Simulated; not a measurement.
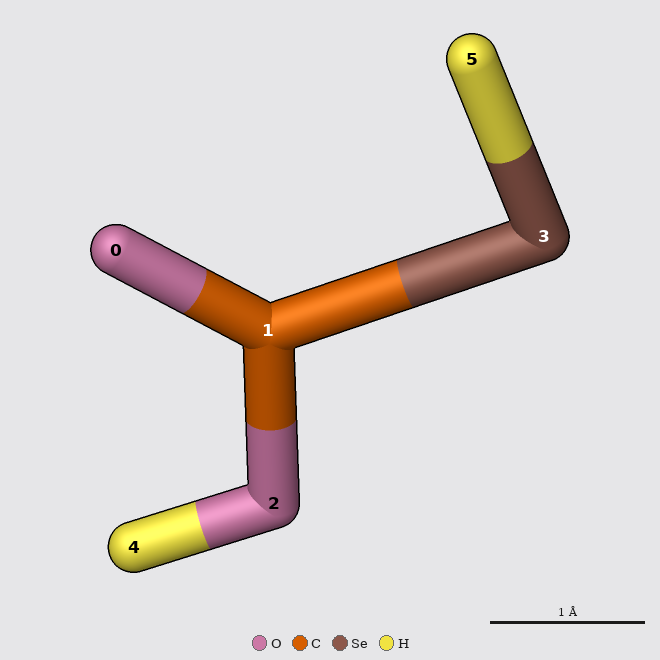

The picture shows the input geometry. Atoms are numbered from 0, in the order of the input.

Input file:

```yaml
crystal:
  periodic: [false, false, false]
  atoms:
    - {symbol: O, position_ang: [-0.276893, -0.663286, 1.138194]}
    - {symbol: C, position_ang: [0.111034, -0.154141, 0.132917]}
    - {symbol: O, position_ang: [1.322417, -0.339305, -0.405539]}
    - {symbol: Se, position_ang: [-0.872655, 1.058745, -0.986559]}
    - {symbol: H, position_ang: [1.796971, -0.952495, 0.175612]}
    - {symbol: H, position_ang: [-2.038674, 0.986383, -0.100824]}
basis:
  gaussian: {orbitals: "6-31G*"}
hamiltonian: {xc: {name: revPBE}, dispersion: d3bjatm}
md: {timestep: 0.5 fs, n_steps: 50, ensemble: nve, temperature: 700, initial_velocities: maxwell_boltzmann, seed: 426}
```

It was started with:

```sh
dft run in.yaml --threads 2 --pin off --events-out ev --progress --plain --max-ram 4352MiB
```

Result (its end):

```
mean field -70498.29035152 eV, -2590.7643849608 hartree, gradient 1.7e-5 eV, S^2 0.000000; 0 other end points of the search recorded, 0 dependent functions left out
the calculation of the forces begins
reference -70498.29038405 eV, -2590.7643861562 hartree; 29, 29 occupied and 55, 55 virtual orbitals, 893 factors
893 factors; their error is unknown
mean field -70498.29035152 eV, -2590.7643849608 hartree, gradient 1.7e-5 eV, S^2 0.000000; 1 other end points of the search recorded, 0 dependent functions left out
the calculation of the forces begins
reference -70498.29038405 eV, -2590.7643861562 hartree; 29, 29 occupied and 55, 55 virtual orbitals, 893 factors
md step    50: t =    25.00 fs  T =   234.3 K  F+E_penalty+E_count = -70498.56545193 eV  E_kin = 0.121155 eV  conserved = -70498.44429685 eV  (49 SCF iters)
Total energy: -70498.56548446 eV, -2590.7744959101 hartree
Atom 0 at    -0.295537    -0.646490     1.175921 Å, force     0.914747     0.089627    -0.838034 eV/Å
Atom 1 at     0.183148    -0.186932     0.142488 Å, force    -2.032463    -0.301445     1.481993 eV/Å
Atom 2 at     1.374442    -0.401278    -0.409430 Å, force     1.786560    -0.615919    -0.052435 eV/Å
Atom 3 at    -0.889449     1.079540    -0.989017 Å, force    -0.845403    -0.552815     0.072826 eV/Å
Atom 4 at     1.986717    -1.000239     0.158012 Å, force    -1.376547     0.920264    -0.484916 eV/Å
Atom 5 at    -2.301833     0.512763    -0.541703 Å, force     1.553107     0.460288    -0.179432 eV/Å
Dipole moment:     0.294435    -0.159448    -0.053478 e Å
```

The calculation finished and met its thresholds.

Cost: the run behind this (6 atoms in its input) took 60 s on 2 threads of Intel Xeon Platinum 8259CL. The host was shared, so the time is rough. The program was a development build.
